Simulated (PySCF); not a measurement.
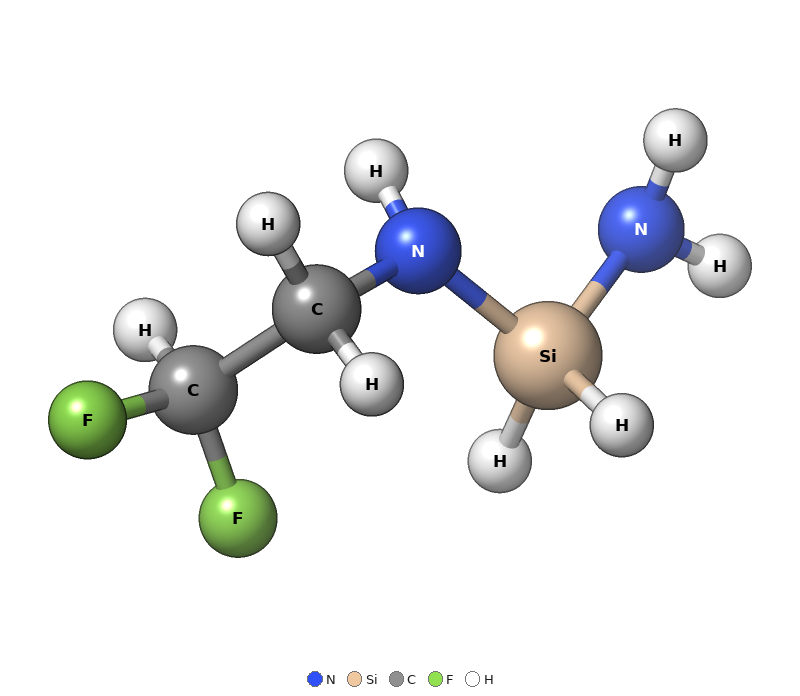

Every bond is drawn as one stick, whatever its order.

Computed geometry: GFN2-xTB optimisation. No frequency run is at hand to confirm it as a minimum.

**What is the molecular formula?**

C2H8F2N2Si, 15 atoms: 2 carbon, 8 hydrogen, 2 fluorine, 2 nitrogen and 1 silicon.

**Write the SMILES.**

N[SiH2]NCC(F)F

**Name some functional groups or characteristic bonds that it holds.**

Among them: C–F bond, Si–H bond, Si–N bond.

**What is the point group of this geometry?**

C1.

**Count the bonded pairs by element.**

3 N–H, 3 C–H, 2 N–Si, 2 C–F, 2 Si–H, 1 C–N, 1 C–C.

More results for the same structure follow; atom numbers are the same in all pictures, views and colours differ.

## Geometry

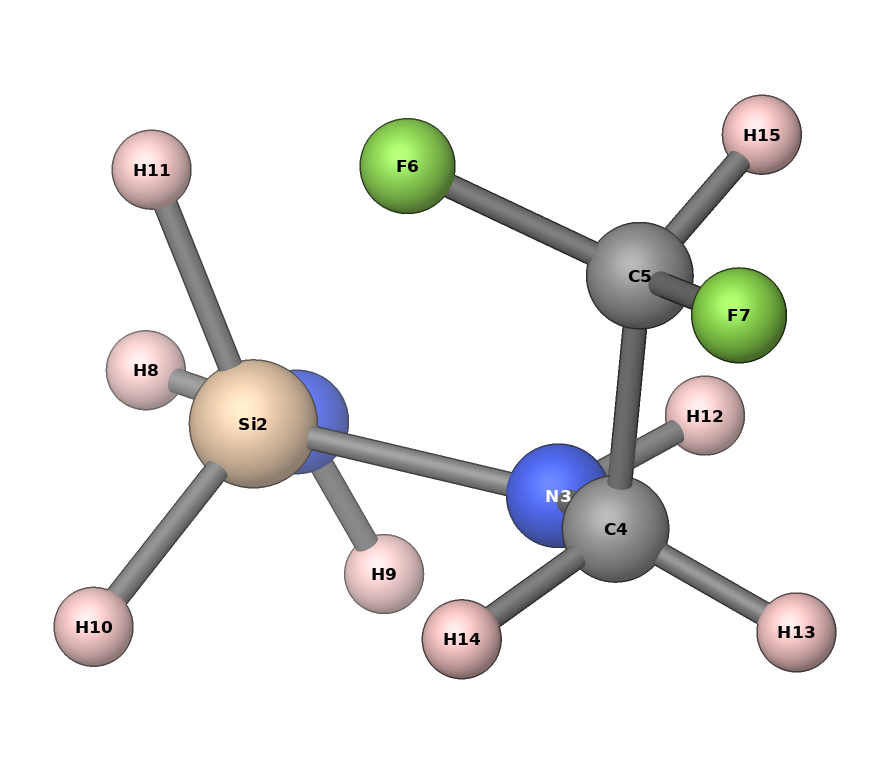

N3 lies behind C4. The molecule seen a little off the C4–N3 bond, C4 in front. Depth is shown by fading: the farther an atom, the more it takes the colour of the background. No frequency run is at hand to confirm it as a minimum.

**What is the torsion angle C5–C4–N3–Si2? The sign is positive where the front bond must turn clockwise to cover the back bond.**

−78°, synclinal (gauche).

## Dipole moment

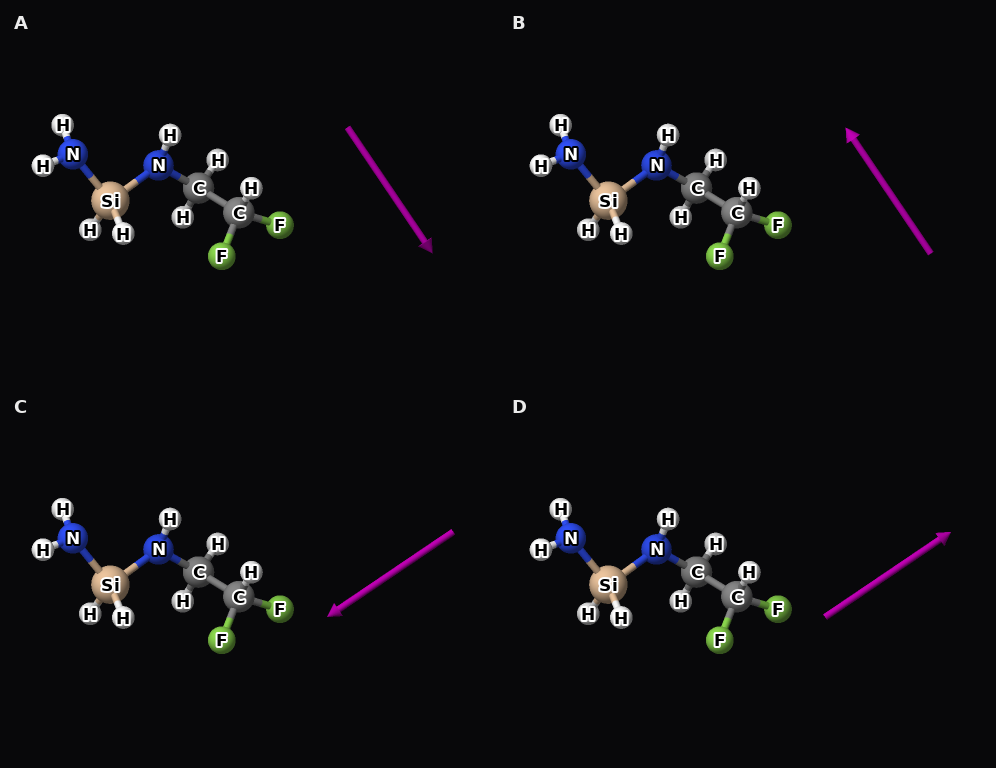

The same molecule four times, each with an arrow. No frequency run is at hand to confirm it as a minimum. Level of theory: PBE0/def2-SVPD, gas phase (PySCF 2.14.0).

**Which arrow points along the dipole moment, from the negative to the positive end?**

B. The dipole moment is 2.73 D.

## Charges

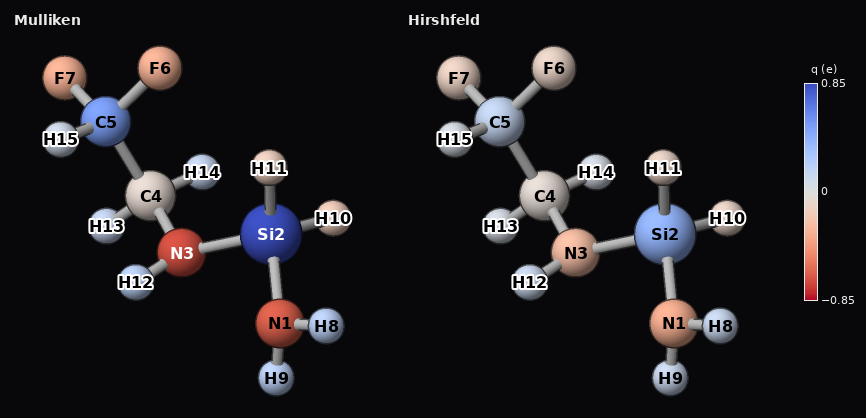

Atomic charges of one calculation by 2 schemes, on one colour scale. No frequency run is at hand to confirm it as a minimum. Level of theory: PBE0/pcSseg-1 (PySCF 2.14.0).

**Which scheme gives the most polar picture (largest mean size of the charges)?**

The Mulliken charges are the largest in size here.

**On which atom do the schemes disagree most?**

On Si2 (from 0.38 to 0.83 e).

List the charges (e), one line for each set of equivalent atoms.

```
atom  Mulliken  Hirshfeld
  N1     −0.63      −0.32
 Si2      0.83       0.38
  N3     −0.68      −0.24
  C4     −0.06      −0.04
  C5      0.49       0.14
  F6     −0.30      −0.10
  F7     −0.31      −0.11
  H8      0.19       0.12
  H9      0.19       0.12
 H10     −0.15      −0.10
 H11     −0.12      −0.09
 H12      0.19       0.11
 H13      0.13       0.05
 H14      0.13       0.05
 H15      0.08       0.04
```

## Polarisability

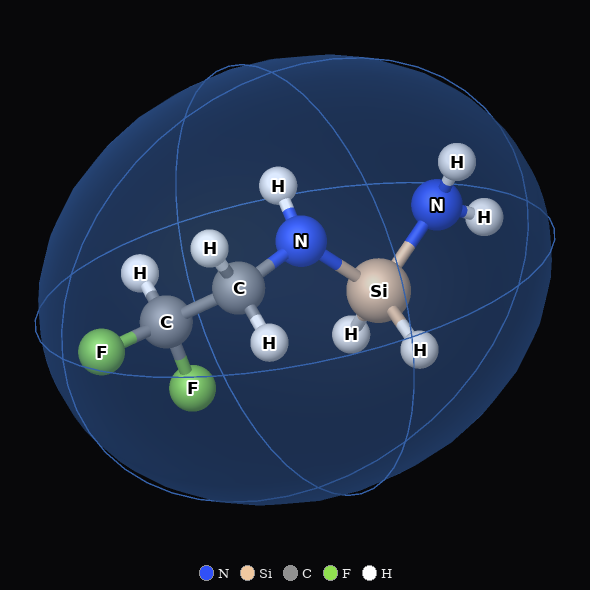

The ellipsoid shows the static dipole polarisability: its half-axes are proportional to the principal values. No frequency run is at hand to confirm it as a minimum. Method: PBE0/def2-SVPD (PySCF 2.14.0).

**How large and how anisotropic is the polarisability?**

Principal values 62.1, 64.6, 79.7 bohr³; mean 68.8 bohr³ (10.20 Å³); anisotropy 16.5 bohr³, so the longest axis is 1.28 times the shortest.

Mulliken values depend strongly on the basis set and can even reverse the polarity of a bond. The geometry is semi-empirical. Around Si such bond lengths and angles can be off by a tenth of an ångström or more and by several degrees, and values that hang on the shape move with them.

Wall-clock times with 15 atoms in the input: PBE0/pcSseg-1 NMR shielding, 44 s; TDDFT PBE0/def2-SVPD, 58 s. They ran on one thread of Intel Xeon at 2.7 GHz. The times give a sense of scale, and aren't a controlled comparison. The hosts were shared with other jobs.
